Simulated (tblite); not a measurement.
## Geometry relaxation of C$_{2}$H$_{12}$N$_{2}$Si$_{3}$ (part 1 of 2)

- system: C$_{2}$H$_{12}$N$_{2}$Si$_{3}$
- method: GFN2-xTB geometry optimisation, gas phase (tblite 0.8.0)

It belongs to a series of runs on one base structure; here: NH inserted into a Si-C bond.

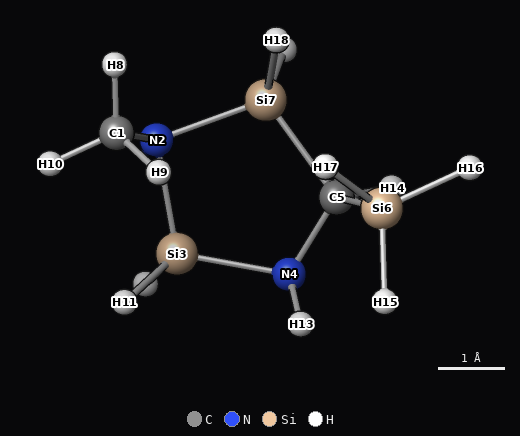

Figure 1. The input geometry (ball-and-stick view, seen at a tilt; atoms are numbered from 1 in the order of the input).

**Input**
```
{"job": {"kind": "relax", "xc": "GFN2-xTB", "basis": "xTB"}, "charge": 0, "multiplicity": 1}
C     -2.011800     0.245200     0.987400
N     -1.665700     0.437900    -0.426900
Si    -1.056800    -1.136300    -0.994800
N      0.675700    -1.057000    -1.181700
C      1.190300     0.202500    -0.786500
Si     2.225800     0.000700     0.738300
Si    -0.165600     1.395200    -0.468300
H     -2.183300     1.199800     1.516600
H     -1.137700    -0.265500     1.451300
H     -2.898200    -0.436100     1.008100
H     -1.477100    -2.152000    -0.014000
H     -1.682400    -1.540000    -2.278900
H      1.139200    -1.832300    -0.640800
H      1.819800     0.624100    -1.625100
H      2.624000    -1.399800     0.830000
H      3.404100     0.898500     0.728900
H      1.466600     0.298700     1.977000
H      0.017500     2.184700     0.749400
H     -0.294200     2.340800    -1.577600
```

The first line tells a small driver script what to run in tblite; the rest is the geometry in Å.

Hardware: 1 CPU thread, shared host.

Launched with:
```bash
OMP_NUM_THREADS=1 python <driver script> task.json out
```

**Log**
```
step      E/eV     max force
  0    -583.47489    2.689
  1    -583.78807    1.204
  2    -583.90862    0.790
  3    -584.00570    0.755
  4    -584.10210    0.754
  5    -584.16788    0.567
  6    -584.21021    0.379
  7    -584.23997    0.380
  8    -584.26828    0.398
  9    -584.30772    0.429
 10    -584.35127    0.465
 11    -584.39004    0.415
 12    -584.42246    0.370
 13    -584.45047    0.409
 14    -584.47606    0.340
 15    -584.49735    0.288
 16    -584.51156    0.276
 17    -584.52296    0.247
 18    -584.53150    0.307
 19    -584.53815    0.472
 20    -584.54538    0.206
 21    -584.55543    0.312
 22    -584.56065    0.340
 23    -584.56814    0.247
 24    -584.57243    0.146
 25    -584.57553    0.118
 26    -584.57768    0.102
 27    -584.57961    0.097
 28    -584.58113    0.074
 29    -584.58256    0.093
 30    -584.58421    0.108
 31    -584.58641    0.144
 32    -584.58919    0.164
 33    -584.59227    0.129
 34    -584.59553    0.145
 35    -584.59958    0.171
 36    -584.60532    0.260
 37    -584.61401    0.368
 38    -584.62651    0.303
 39    -584.64174    0.301
 40    -584.65203    0.399
 41    -584.66637    0.482
 42    -584.67897    0.303
 43    -584.69171    0.219
 44    -584.69967    0.237
 45    -584.71026    0.267
 46    -584.72059    0.218
 47    -584.72921    0.189
 48    -584.73950    0.223
 49    -584.74970    0.257
 50    -584.76064    0.246
 51    -584.76823    0.209
 52    -584.77646    0.212
 53    -584.78433    0.192
 54    -584.79187    0.243
 55    -584.79756    0.193
 56    -584.80236    0.204
 57    -584.80563    0.146
 58    -584.80804    0.132
 59    -584.80967    0.121
 60    -584.81205    0.101
 61    -584.81423    0.089
 62    -584.81581    0.078
 63    -584.81683    0.063
 64    -584.81755    0.072
 65    -584.81816    0.057
 66    -584.81892    0.051
 67    -584.81939    0.057
 68    -584.82007    0.058
 69    -584.82077    0.056
 70    -584.82150    0.053
 71    -584.82203    0.046
 72    -584.82243    0.042
 73    -584.82280    0.044
 74    -584.82326    0.050
 75    -584.82374    0.049
 76    -584.82416    0.046
 77    -584.82453    0.050
 78    -584.82494    0.056
 79    -584.82551    0.077
 80    -584.82628    0.082
 81    -584.82719    0.066
 82    -584.82807    0.074
 83    -584.82873    0.067
 84    -584.82919    0.060
 85    -584.82961    0.060
 86    -584.83015    0.060
 87    -584.83083    0.064
 88    -584.83151    0.056
 89    -584.83204    0.055
 90    -584.83247    0.046
 91    -584.83296    0.056
 92    -584.83354    0.072
 93    -584.83414    0.062
 94    -584.83463    0.048
 95    -584.83499    0.052
 96    -584.83526    0.048
 97    -584.83549    0.032
 98    -584.83568    0.028
 99    -584.83585    0.031
100    -584.83603    0.035
101    -584.83626    0.048
102    -584.83654    0.041
103    -584.83685    0.036
104    -584.83708    0.031
105    -584.83721    0.020
106    -584.83727    0.017
107    -584.83733    0.019
108    -584.83741    0.021
109    -584.83751    0.024
110    -584.83759    0.016
111    -584.83765    0.013
112    -584.83769    0.014
113    -584.83773    0.016
114    -584.83779    0.018
115    -584.83787    0.019
116    -584.83792    0.015
117    -584.83795    0.010
118    -584.83797    0.009
```

**Trajectory as extended XYZ (Å, eV, eV/Å), 25 of the 119 frames kept, from step=0 to step=118**
```
19
Properties=species:S:1:pos:R:3:forces:R:3 step=0 energy=-583.47489
C    -2.0118    0.2452    0.9874   -0.0830  -0.5990   0.1510
N    -1.6657    0.4379   -0.4269    1.7050  -0.1830   0.3720
Si   -1.0568   -1.1363   -0.9948   -0.6970  -0.8280  -1.0030
N     0.6757   -1.0570   -1.1817   -1.0040  -2.1880   0.8030
C     1.1903    0.2025   -0.7865    1.9580   0.7590  -0.8690
Si    2.2258    0.0007    0.7383    1.0390   0.4910   1.2490
Si   -0.1656    1.3952   -0.4683   -1.9430   1.7810  -0.5330
H    -2.1833    1.1998    1.5166   -0.1590  -0.5250  -0.4260
H    -1.1377   -0.2655    1.4513   -0.8960   0.2540   0.5100
H    -2.8982   -0.4361    1.0081    0.5920   0.7480   0.3610
H    -1.4771   -2.1520   -0.0140    0.1430   0.0260  -0.0160
H    -1.6824   -1.5400   -2.2789    0.2380   0.4210   0.2520
H     1.1392   -1.8323   -0.6408   -0.4860   0.7710  -1.1860
H     1.8198    0.6241   -1.6251   -0.2590  -0.3940   0.5150
H     2.6240   -1.3998    0.8300    0.1490  -0.1830   0.0120
H     3.4041    0.8985    0.7289   -0.2730  -0.2000  -0.0240
H     1.4666    0.2987    1.9770    0.1120  -0.1150  -0.1630
H     0.0175    2.1847    0.7494   -0.0280  -0.0380   0.0990
H    -0.2942    2.3408   -1.5776   -0.1090   0.0020  -0.1070
19
Properties=species:S:1:pos:R:3:forces:R:3 step=5 energy=-584.16788
C    -1.9890    0.2193    0.9883   -0.0900  -0.0370   0.3460
N    -1.5116    0.3600   -0.3729   -0.2240   0.2610   0.0720
Si   -1.1060   -1.2110   -1.0374    0.2880   0.1350   0.0580
N     0.6005   -1.0593   -1.1095    0.3190   0.0440   0.0420
C     1.2262    0.2292   -0.7730   -0.0410   0.0890  -0.0140
Si    2.2868    0.0105    0.8044   -0.2170   0.0150  -0.3310
Si   -0.2126    1.5004   -0.5238    0.4280  -0.3680  -0.0580
H    -2.2159    1.1649    1.4570    0.0010   0.4410  -0.0820
H    -1.2262   -0.2701    1.5874    0.0270  -0.0990   0.4170
H    -2.8861   -0.3813    1.0448   -0.2630  -0.2000  -0.2110
H    -1.4762   -2.1739   -0.0122   -0.1580  -0.3240  -0.0020
H    -1.6966   -1.4867   -2.3339   -0.1000   0.1470  -0.1520
H     1.1314   -1.8433   -0.7545    0.0650   0.0370  -0.3660
H     1.8384    0.5683   -1.6316   -0.0690  -0.2730   0.2570
H     2.6591   -1.4127    0.8436    0.1640   0.0690   0.0750
H     3.4300    0.9124    0.7342    0.0970   0.0080   0.0730
H     1.4715    0.2888    1.9880    0.0720  -0.0220   0.1040
H     0.0029    2.1924    0.7592   -0.1180   0.1000  -0.2150
H    -0.3365    2.4015   -1.6654   -0.1810  -0.0250  -0.0130
19
Properties=species:S:1:pos:R:3:forces:R:3 step=10 energy=-584.35127
C    -2.0156    0.2243    1.0649   -0.0050   0.1460  -0.3190
N    -1.4838    0.3501   -0.2916    0.1930  -0.3720   0.0150
Si   -1.0944   -1.2064   -1.0226   -0.1720  -0.1160   0.1380
N     0.6075   -1.0570   -1.0901   -0.0390  -0.1660  -0.0510
C     1.2413    0.2181   -0.7627   -0.1330  -0.1280  -0.0360
Si    2.2917    0.0236    0.8005    0.1400  -0.1400   0.2090
Si   -0.1844    1.4764   -0.5579   -0.2270  -0.0820   0.1500
H    -2.2314    1.2372    1.4096   -0.1460  -0.2660   0.2340
H    -1.3063   -0.2701    1.7563   -0.3080   0.2780  -0.2090
H    -2.9246   -0.3837    1.0067    0.0900   0.2720   0.2050
H    -1.5115   -2.2576   -0.0620    0.0460   0.1400  -0.2860
H    -1.7096   -1.3957   -2.3575    0.1160   0.1880   0.3010
H     1.1924   -1.8605   -0.9274    0.0780   0.0100  -0.2010
H     1.8730    0.4857   -1.6052    0.2440   0.1690  -0.2320
H     2.7300   -1.3797    0.8691    0.0810   0.0270  -0.0140
H     3.4529    0.9075    0.7596    0.0340   0.0700  -0.0040
H     1.5094    0.2732    2.0097   -0.0150   0.0280   0.0710
H    -0.0361    2.2353    0.6817    0.0690   0.1770   0.0240
H    -0.4102    2.3883   -1.6884   -0.0460  -0.2340   0.0040
19
Properties=species:S:1:pos:R:3:forces:R:3 step=15 energy=-584.49735
C    -2.0654    0.2615    1.0913   -0.1750  -0.0360   0.1460
N    -1.4079    0.2687   -0.1919    0.0140   0.1750   0.0790
Si   -1.0737   -1.2403   -0.9889    0.1140  -0.0110  -0.0790
N     0.6254   -1.1007   -1.0865    0.1040   0.0570  -0.0330
C     1.2629    0.1761   -0.7718    0.2180   0.0800   0.1240
Si    2.3193    0.0162    0.8267    0.0710   0.0110   0.0220
Si   -0.1820    1.4292   -0.5519    0.1070   0.1370   0.0330
H    -2.3007    1.2700    1.4194   -0.0900   0.1270  -0.1240
H    -1.4664   -0.1928    1.8854    0.1730  -0.0680  -0.0340
H    -2.9801   -0.3166    1.0191   -0.2520   0.0000  -0.0080
H    -1.5515   -2.3455   -0.1779   -0.0060  -0.1700   0.1390
H    -1.7029   -1.2318   -2.3104   -0.0650   0.0310  -0.0870
H     1.2682   -1.8677   -1.1896   -0.0480  -0.0130  -0.0620
H     1.9400    0.4346   -1.6021   -0.2000   0.0980   0.0640
H     2.8434   -1.3538    0.8953    0.0000  -0.0420  -0.0130
H     3.4798    0.9227    0.7866   -0.1660  -0.0040  -0.0320
H     1.5490    0.2635    2.0552    0.0400  -0.0210  -0.1310
H    -0.0556    2.3342    0.5968    0.1240  -0.0680   0.0040
H    -0.5116    2.2817   -1.7124    0.0370  -0.2850  -0.0080
19
Properties=species:S:1:pos:R:3:forces:R:3 step=20 energy=-584.54538
C    -2.1037    0.2711    1.1037    0.0620   0.0080  -0.0460
N    -1.3977    0.2659   -0.1620   -0.0690  -0.0780  -0.0050
Si   -1.0537   -1.2438   -0.9790   -0.0570   0.0670   0.0570
N     0.6476   -1.0971   -1.0956   -0.1400   0.0810   0.0530
C     1.2900    0.1749   -0.7518   -0.1380  -0.0200  -0.0530
Si    2.3400    0.0015    0.8340   -0.0020  -0.0490  -0.0750
Si   -0.1634    1.4181   -0.5240   -0.0190  -0.1220   0.0530
H    -2.3407    1.2908    1.4083    0.0170  -0.0060  -0.0880
H    -1.4792   -0.1778    1.8823   -0.1700  -0.0240   0.1140
H    -3.0372   -0.2911    1.0281    0.1080   0.0140  -0.0430
H    -1.5482   -2.3794   -0.1886    0.1310   0.0990  -0.0210
H    -1.7070   -1.1898   -2.2975    0.0180  -0.0230   0.0340
H     1.2756   -1.8665   -1.2566    0.0110   0.0520  -0.0170
H     1.9232    0.4667   -1.5983    0.0180   0.0780   0.0450
H     2.8687   -1.3624    0.8965    0.0380  -0.0830   0.0100
H     3.4574    0.9382    0.7831    0.0830   0.1150  -0.0100
H     1.5593    0.2588    2.0434   -0.0340  -0.0360   0.0330
H    -0.0197    2.3507    0.5904    0.1080   0.0020   0.0730
H    -0.5211    2.1804   -1.7240    0.0370  -0.0720  -0.1120
19
Properties=species:S:1:pos:R:3:forces:R:3 step=25 energy=-584.57553
C    -2.1307    0.2815    1.1183   -0.0340   0.0070  -0.0550
N    -1.3895    0.2494   -0.1206    0.0570  -0.0250   0.0260
Si   -1.0534   -1.2377   -0.9690   -0.0050   0.0030   0.0090
N     0.6445   -1.0912   -1.0904   -0.0130   0.0540   0.0020
C     1.2900    0.1716   -0.7402    0.0230   0.0300   0.0480
Si    2.3665   -0.0148    0.8277    0.0190  -0.0050   0.0500
Si   -0.1605    1.3995   -0.4993   -0.0210   0.0140  -0.0150
H    -2.3685    1.3150    1.3670    0.0100  -0.0180   0.0790
H    -1.5618   -0.1650    1.9431   -0.0820   0.0840  -0.0110
H    -3.0645   -0.2700    1.0150   -0.0230  -0.0300  -0.0430
H    -1.5093   -2.3966   -0.2031    0.0520   0.0190   0.0360
H    -1.7106   -1.1490   -2.2813   -0.0380  -0.0440  -0.0030
H     1.2729   -1.8339   -1.3427    0.0000  -0.0200  -0.0110
H     1.9149    0.4995   -1.5785    0.0140  -0.0240  -0.0440
H     2.9114   -1.3814    0.9019   -0.0060   0.1110  -0.0360
H     3.4546    0.9730    0.7802   -0.0370  -0.0700  -0.0080
H     1.5709    0.2346    2.0372    0.0450  -0.0690  -0.0270
H     0.0374    2.3597    0.5871    0.0070  -0.0350  -0.0280
H    -0.5240    2.0648   -1.7597    0.0310   0.0180   0.0330
19
Properties=species:S:1:pos:R:3:forces:R:3 step=30 energy=-584.58421
C    -2.1510    0.2872    1.1163   -0.0300   0.0120   0.0470
N    -1.3693    0.2368   -0.0936    0.0010   0.0580   0.0080
Si   -1.0516   -1.2365   -0.9658    0.0240  -0.0210   0.0000
N     0.6447   -1.0828   -1.0868    0.0320  -0.0670  -0.0380
C     1.2956    0.1763   -0.7344    0.0090  -0.0230  -0.0720
Si    2.3733   -0.0160    0.8294   -0.0240   0.0290  -0.0350
Si   -0.1587    1.3942   -0.4969    0.0200   0.0550  -0.0060
H    -2.3809    1.3211    1.3684   -0.0860   0.0310  -0.0570
H    -1.6162   -0.1420    1.9695    0.0240  -0.0660   0.0020
H    -3.0802   -0.2682    0.9923   -0.0370   0.0380  -0.0420
H    -1.4814   -2.4000   -0.1965    0.0110  -0.0250   0.0420
H    -1.7240   -1.1485   -2.2744   -0.0140  -0.0400   0.0520
H     1.2660   -1.8187   -1.3785   -0.0110   0.0240   0.0110
H     1.9179    0.4974   -1.5787    0.0120   0.0070   0.0070
H     2.9337   -1.3659    0.8923    0.0540  -0.0710  -0.0390
H     3.4541    0.9702    0.7786    0.0370   0.0300   0.0040
H     1.5837    0.2046    2.0402   -0.0210  -0.0240   0.0600
H     0.0544    2.3579    0.5787   -0.0130   0.0210   0.0160
H    -0.5199    2.0420   -1.7674    0.0110   0.0320   0.0420
19
Properties=species:S:1:pos:R:3:forces:R:3 step=34 energy=-584.59553
C    -2.1880    0.2987    1.1159    0.0590   0.0100  -0.0980
N    -1.3437    0.2350   -0.0548   -0.0320   0.0330  -0.0990
Si   -1.0471   -1.2336   -0.9471    0.0310  -0.0320   0.0770
N     0.6456   -1.0754   -1.0955    0.0080   0.0300  -0.0530
C     1.3041    0.1794   -0.7464   -0.0200   0.0150   0.0760
Si    2.3770   -0.0170    0.8246    0.0750  -0.0740   0.0110
Si   -0.1463    1.3959   -0.4875   -0.0070   0.0510   0.0250
H    -2.4345    1.3344    1.3523    0.0090  -0.0230  -0.0520
H    -1.6755   -0.1346    1.9825   -0.1410  -0.0150   0.0040
H    -3.1154   -0.2500    0.9399    0.0630   0.0200   0.0400
H    -1.4282   -2.4027   -0.1603   -0.0290  -0.0310   0.0470
H    -1.7522   -1.1821   -2.2419   -0.0020   0.0000   0.0810
H     1.2598   -1.8042   -1.4095    0.0490  -0.0710  -0.0220
H     1.9267    0.5050   -1.5886   -0.0030  -0.0140   0.0180
H     2.9760   -1.3599    0.8538   -0.0180   0.0300  -0.0360
H     3.4615    0.9739    0.7749   -0.0720   0.0010   0.0370
H     1.5947    0.1477    2.0607    0.0680  -0.0080  -0.1280
H     0.0770    2.3615    0.5837   -0.0180   0.0330   0.0190
H    -0.5013    2.0374   -1.7641   -0.0210   0.0470   0.0550
19
Properties=species:S:1:pos:R:3:forces:R:3 step=39 energy=-584.64174
C    -2.2806    0.3406    1.0350   -0.2650  -0.0260   0.0290
N    -1.3117    0.2764   -0.0280    0.0880  -0.2400   0.0210
Si   -1.0072   -1.2470   -0.8285   -0.0220  -0.1490  -0.0620
N     0.6504   -1.0294   -1.1776   -0.2180   0.1330   0.0650
C     1.3210    0.2001   -0.7594   -0.0020  -0.0480  -0.0280
Si    2.4201   -0.0619    0.7812   -0.0220   0.0060  -0.1170
Si   -0.1024    1.4371   -0.4309    0.0180  -0.1290   0.0010
H    -2.5902    1.3597    1.2573    0.2390   0.1380  -0.0140
H    -1.9306   -0.1360    1.9576    0.1800   0.1430  -0.0180
H    -3.1813   -0.1969    0.7534   -0.1820  -0.1320  -0.2000
H    -1.2506   -2.3993    0.0520   -0.0290   0.1040   0.0550
H    -1.8505   -1.3691   -2.0412    0.1210   0.0700   0.1430
H     1.2524   -1.7914   -1.4350    0.0820   0.0180   0.0010
H     1.9400    0.5391   -1.6012   -0.0040   0.0680   0.0990
H     3.0928   -1.3509    0.6650    0.0950  -0.1890  -0.0230
H     3.4353    0.9891    0.7880    0.0320   0.1030   0.0570
H     1.6673   -0.0616    2.0374   -0.0190   0.0180  -0.0370
H     0.1381    2.3836    0.6531    0.0030   0.0020   0.0610
H    -0.4220    2.1271   -1.6856   -0.0960   0.1080  -0.0340
19
Properties=species:S:1:pos:R:3:forces:R:3 step=44 energy=-584.69967
C    -2.3898    0.3652    0.9511    0.1540   0.0630   0.0220
N    -1.2924    0.2656    0.0128    0.1130  -0.0170   0.0270
Si   -0.9733   -1.2844   -0.7277    0.1220   0.1750   0.1040
N     0.6285   -0.9861   -1.2435    0.0200   0.1210   0.0720
C     1.3204    0.2100   -0.7652   -0.0200   0.0760   0.0720
Si    2.4722   -0.1142    0.7237   -0.0210  -0.0330  -0.0270
Si   -0.0855    1.4472   -0.3725   -0.1120  -0.1530  -0.0080
H    -2.6529    1.4058    1.1578    0.0150  -0.1100  -0.1870
H    -2.1191   -0.0972    1.9107   -0.0460   0.0120  -0.1080
H    -3.2603   -0.1708    0.5582    0.0640   0.1970   0.0600
H    -1.1045   -2.3656    0.2464   -0.0340  -0.0830   0.1770
H    -1.8975   -1.5073   -1.8361   -0.0370  -0.0080  -0.1660
H     1.2460   -1.7508   -1.4490    0.0670  -0.1120  -0.0860
H     1.9421    0.5971   -1.5850   -0.0990  -0.0180  -0.0020
H     3.2020   -1.3748    0.5024    0.0030   0.0850  -0.0030
H     3.4018    1.0196    0.8134   -0.0120  -0.0770   0.0060
H     1.7315   -0.2332    1.9831    0.0070  -0.0270  -0.0370
H     0.1979    2.3843    0.7200   -0.0520  -0.1220   0.0080
H    -0.3770    2.1989   -1.6081   -0.1310   0.0310   0.0740
19
Properties=species:S:1:pos:R:3:forces:R:3 step=49 energy=-584.74970
C    -2.4314    0.3948    0.8871    0.0000   0.0320  -0.0220
N    -1.2420    0.2231    0.0896   -0.1710   0.0620   0.0270
Si   -0.9250   -1.3231   -0.6331    0.0010  -0.1840  -0.0430
N     0.6317   -0.9674   -1.2546   -0.1150  -0.2250   0.0470
C     1.3165    0.2230   -0.7534    0.0100  -0.0660  -0.1050
Si    2.5108   -0.1544    0.6782    0.0220   0.0190   0.1670
Si   -0.0992    1.4314   -0.3442    0.1010   0.1740   0.0820
H    -2.6725    1.4451    1.0083    0.0770   0.1840   0.0430
H    -2.2928   -0.0469    1.8806   -0.0340   0.0220  -0.0680
H    -3.2987   -0.0828    0.4229    0.1070  -0.0650  -0.0320
H    -1.0226   -2.3550    0.4223    0.0280   0.0840  -0.1150
H    -1.9032   -1.5714   -1.7119    0.1780  -0.0460   0.0680
H     1.2518   -1.7153   -1.5302   -0.0410   0.0690   0.0130
H     1.9192    0.6271   -1.5718   -0.0070   0.0730  -0.1420
H     3.3068   -1.3625    0.3840   -0.0620   0.1300  -0.0300
H     3.3816    1.0141    0.8456    0.0390  -0.0510  -0.0280
H     1.7875   -0.3745    1.9310   -0.0120  -0.0650   0.0040
H     0.2041    2.3410    0.7618   -0.0250  -0.0470   0.0990
H    -0.4326    2.2629   -1.5199   -0.0970  -0.0990   0.0360
19
Properties=species:S:1:pos:R:3:forces:R:3 step=54 energy=-584.79187
C    -2.4818    0.4502    0.7992    0.0000   0.0260  -0.0350
N    -1.2372    0.2185    0.1155    0.0390   0.0190  -0.0430
Si   -0.8837   -1.3592   -0.5310   -0.0460   0.1150   0.0320
N     0.6134   -0.9659   -1.2596    0.2080   0.0410   0.0430
C     1.3100    0.2297   -0.7721   -0.0070   0.0300   0.0760
Si    2.5264   -0.1837    0.6482   -0.0900   0.1270  -0.1860
Si   -0.0868    1.4338   -0.2812    0.0030  -0.0480   0.0300
H    -2.6741    1.5195    0.8935   -0.0180  -0.1000  -0.0110
H    -2.4735    0.0049    1.7971    0.0830   0.0350   0.0820
H    -3.2996   -0.0217    0.2547   -0.1160   0.1010  -0.0750
H    -0.9001   -2.3056    0.5961    0.0250  -0.0440  -0.0280
H    -1.8697   -1.7161   -1.5561    0.0540  -0.0710  -0.0280
H     1.2500   -1.6911   -1.5564   -0.0980  -0.0080  -0.0040
H     1.8763    0.6777   -1.6029   -0.0590  -0.1800   0.0490
H     3.3751   -1.3054    0.2337    0.0250  -0.0660  -0.0320
H     3.3706    0.9903    0.8636    0.0320   0.0530   0.0460
H     1.8345   -0.5546    1.8809   -0.0250  -0.0120  -0.0070
H     0.2213    2.2807    0.8696    0.0320   0.0090   0.1110
H    -0.4809    2.3073   -1.4002   -0.0450  -0.0270  -0.0190
```

Cost: the GFN2-xTB geometry optimisation behind this (19 atoms in its input) took 3.7 s on one thread of Intel Xeon at 2.5 GHz, with a peak memory of 0.18 GiB. The machine was shared with other jobs.
